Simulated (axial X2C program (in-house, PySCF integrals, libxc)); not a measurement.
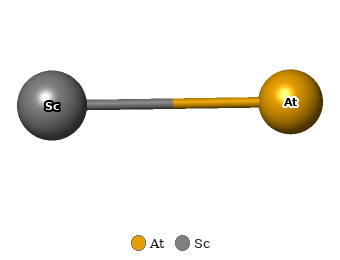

Fig. 1: The molecule at the reference distance of 2.973 Å.

## AtSc⁻: relativistic diatomic calculation

System: AtSc⁻, single determinant with Ω = 3/2.
Method: PBE0, two-component X2C with atomic mean-field Coulomb and Gaunt terms, At dyall-acv3z, Sc dyall-acv3z (cores contracted) (axial X2C program (in-house, PySCF integrals, libxc)).

The input:
```
{"zs": [85, 21], "q": -1, "bas": ["dyall-acv3z", "dyall-acv3z"], "levels": ["PBE0", "HF", "B3LYP"], "cc": true, "r0": 2.95, "thr": -1.0, "nmax": 90, "npts": 10, "nst": 2, "ntry": 6}
```

The line is the task of a batch: nuclear charges, charge, bases, the levels to run, a first guess of the distance and further settings. This report covers PBE0 with spin-orbit coupling. The log is that of the reference distance 2.973 Å.

Launched within a batch (the task file carries these settings):
```bash
python <driver script> task.json out
```

Output:
```
two-component X2C + atomic mean field  PBE0
basis functions 304  fitting functions 1645  grid points 5803
iter        total energy     max residual
   1     -23647.899555574     1.39e+01
   2     -23648.669095808     2.73e-01
   3     -23648.697312065     2.67e-01
   4     -23648.699306973     5.43e-02
   5     -23648.701841048     4.21e-02
   6     -23648.701966159     1.32e-02
   7     -23648.702019957     5.93e-03
   8     -23648.702025746     2.99e-03
   9     -23648.702026499     2.72e-04
  10     -23648.702026576     4.38e-04
  11     -23648.702026603     3.24e-05
  12     -23648.702026606     4.38e-05
  13     -23648.702026608     1.18e-05
converged
one-electron -32906.18830307  Coulomb 9423.28630512  exact exchange -113.32022464  xc functional -347.06606731  nuclear repulsion 317.71991978  atomic mean-field constant -23.13365648
```

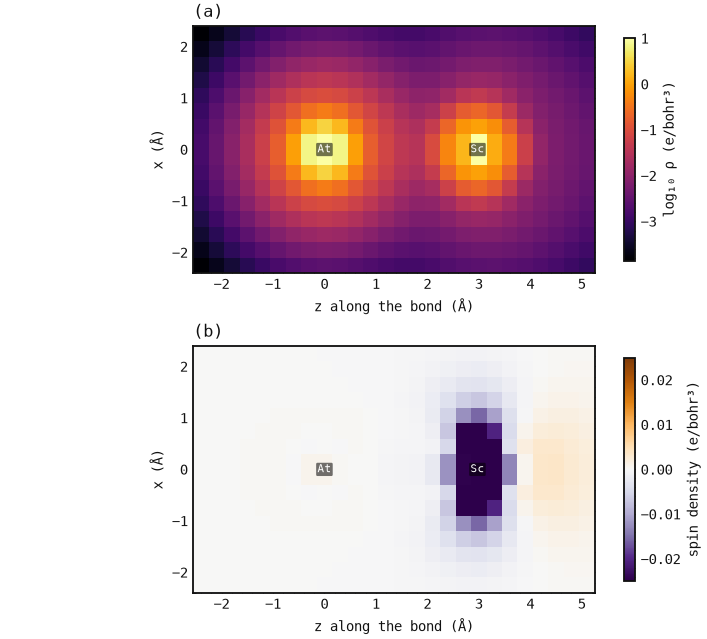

Fig. 2: (a) electron density on a logarithmic scale; (b) spin density, in a plane that holds the axis, at 2.97 Å, on points 0.3 Å apart (one half computed, the other mirrored); the structure near the nuclei is finer than these points.

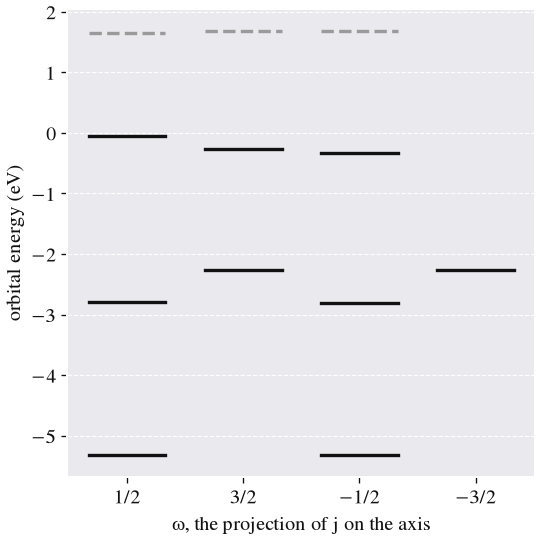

Fig. 3: Orbital energies near the frontier at 2.97 Å, filled (solid) and empty (dashed). The highest filled spinor (1/2; 63 % Sc s, 22 % Sc p) lies at −0.05 eV, the lowest empty one (1/2; 95 % Sc p, 3 % Sc s) at 1.65 eV.

Outcome:

| quantity | value |
| --- | --- |
| outcome | not converged in a step after the SCF shown |
| hardware | 1 thread of Arm Neoverse V2, 24 GiB of memory available, shared host |
| wall time | 13 s |
| peak memory | 0.9 GiB |

Diagnosis:

The SCF whose log is shown converged, but a later step did not. The run therefore gave no full result.
